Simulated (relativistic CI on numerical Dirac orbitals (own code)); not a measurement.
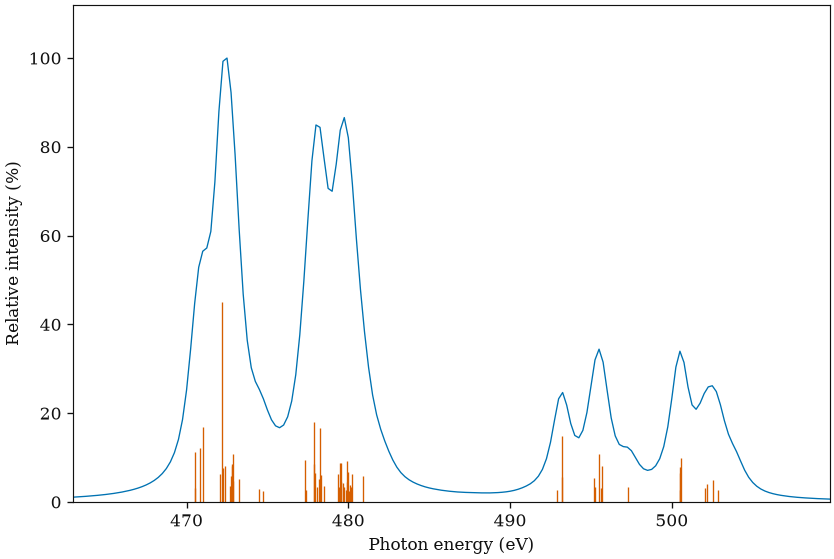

M₂,₃ X-ray absorption of Ru⁶⁺, [Kr] 4d², in a field of D3d symmetry with 10Dq = 62,250, Dσ = −810, Dτ = −430 cm⁻¹. Sticks are the strongest transitions, on a scale of their own. Multiplet model: relativistic Dirac–Coulomb–Breit theory, one configuration a step, Slater integrals scaled by 0.9, 10 K, Voigt broadening (Lorentzian 1.2 eV, Gaussian 0.4 eV full widths), computed with a radial Dirac CI code.

What does the spectrum show?

Answer. The main maxima lie at 472.4 eV (100), 478.1 eV (85), 479.7 eV (87), 493.2 eV (25), 495.5 eV (34), 500.5 eV (34) and 502.4 eV (26), heights in % of the largest; the centroid is at 481.8 eV. The lower edge holds 0.73 of the intensity (branching ratio, edges parted at 488 eV, split at the minimum of the curve and uncertain by about 0.02), and the core spin-orbit splitting of the orbitals is 22.7 eV. The ground state has S = 1.00.

Limits of the model: free-ion energies, so absolute edge positions are off by a few eV from solids.
